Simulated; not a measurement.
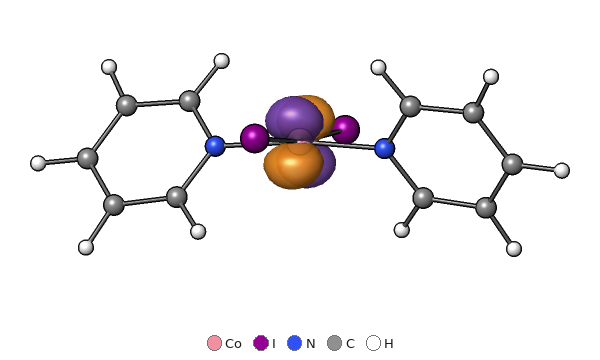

The picture shows: C10H10CoI2N2 (CoI2(py)2) (charge −1). The HOMO−1 at ±0.2 Å⁻³ᐟ² (orange and purple are the two phases), seen at a tilt.

Geometry: r2SCAN-D4/def2-SVP; core potentials replace the inner electrons of I.

Method: RKS PBE0-D4/def2-TZVP.

```xyz
25

Co    0.1787    0.0078    0.1491
I    -1.3802    0.0681    2.2582
I     1.9766   -0.0427   -1.7603
N     0.0562    1.8616    0.0159
C    -1.1566    2.4445   -0.1753
C    -1.3210    3.8162   -0.3332
C    -0.2052    4.6612   -0.2703
C     1.0417    4.0671   -0.0486
C     1.1359    2.6844    0.0813
H    -2.0087    1.7624   -0.1877
H    -2.3272    4.2129   -0.4961
H    -0.3061    5.7447   -0.3855
H     1.9534    4.6676    0.0212
H     2.0980    2.1903    0.2266
N     0.1224   -1.8537    0.1322
C    -0.2518   -2.5067   -0.9996
C    -0.3654   -3.8906   -1.0729
C    -0.0609   -4.6728    0.0490
C     0.3487   -4.0056    1.2082
C     0.4219   -2.6155    1.2170
H    -0.4514   -1.8711   -1.8642
H    -0.6846   -4.3459   -2.0148
H    -0.1361   -5.7640    0.0178
H     0.6109   -4.5541    2.1175
H     0.7108   -2.0662    2.1145
```

> What is the character of this orbital?

By Hirshfeld shares it lies mainly on Co1 (about 80 %), I2 (about 10 %) and I3 (about 10 %). Its energy is −0.92 eV.

Cost: the PBE0-D4/def2-TZVP single point behind this (25 atoms in its input) took 13 s on one NVIDIA H100 GPU, with 2 threads of AMD EPYC 7R13. Command: `dft run in.yaml --threads 2 --pin off --events-out ev --progress --plain --max-ram 32768MiB --backend cuda --devices 0, --max-vram 18GiB`. The host and GPU were shared, so the time is rough. The program was a development build.
